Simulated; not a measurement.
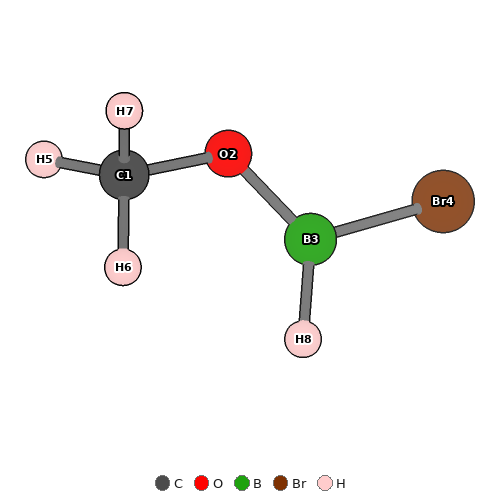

The system is CH₄BBrO, SMILES COBBr; the picture shows the grid point nearest to the relaxed geometry. Two internal coordinates are moved rigidly from the geometry relaxed at PBE0-D4/def2-TZVP, all others fixed. The first coordinate is: bond B3–Br4; the second: angle H6–C1–H7. The grid has 5 × 5 points. Points are written as (first, second). Energies: eV, counted from the lowest grid point. The calculation used RHF-CCSD(T), frozen core/def2-TZVPP.

Its coordinates:

```yaml
atoms:
  - { symbol: C, position_ang: [0.3526, 1.0716, 0.1785] }
  - { symbol: O, position_ang: [0.2354, -0.0808, -0.6386] }
  - { symbol: B, position_ang: [-0.3628, -1.1890, -0.2086] }
  - { symbol: Br, position_ang: [-0.4596, -2.6358, -1.3623] }
  - { symbol: H, position_ang: [-0.1494, 1.9025, -0.3190] }
  - { symbol: H, position_ang: [-0.0927, 0.9096, 1.1631] }
  - { symbol: H, position_ang: [1.4109, 1.3111, 0.2904] }
  - { symbol: H, position_ang: [-0.8385, -1.2945, 0.8822] }
```

Range: bond B3–Br4 from 1.689 to 2.687 Å; angle H6–C1–H7 from 91.6 to 127.6°.

Q: Predict the map.

A: The lowest grid point is at (1.853 Å, 109.6°). The bottom of the well lies between grid points, at about (1.925 Å, 110°), about 0.05 eV lower on the interpolated surface. No other kind of well shows on this grid. The highest grid point, (2.687 Å, 91.6°), lies 2.29 eV above the lowest. Round the minimum the two coordinates are nearly uncoupled.

| angle H6–C1–H7 ↓, bond B3–Br4 → | 1.689 | 1.853 | 2.094 | 2.375 | 2.687 |
| --- | --- | --- | --- | --- | --- |
| 127.6 | 0.98 | 0.29 | 0.46 | 1.28 | 2.29 |
| 118.6 | 0.76 | 0.07 | 0.24 | 1.06 | 2.07 |
| 109.6 | 0.69 | 0.00 | 0.17 | 0.98 | 2.00 |
| 100.6 | 0.77 | 0.07 | 0.24 | 1.06 | 2.07 |
| 91.6 | 0.98 | 0.29 | 0.46 | 1.28 | 2.29 |

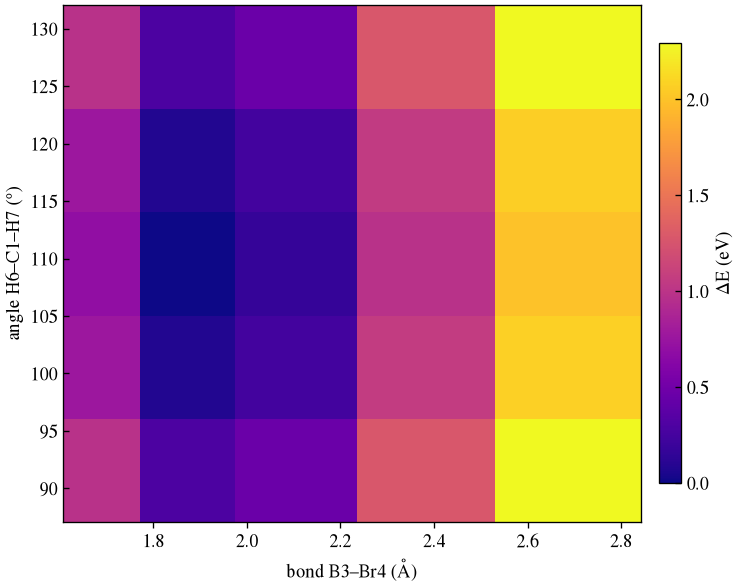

The picture shows one coloured cell a grid point.

Timing: 25 timed runs behind this (CCSD(T)/def2-TZVPP; inputs of 8 atoms) took 27 to 49 s of wall time each (median 40 s), on 4 threads (processor not recorded). The program was a development build.
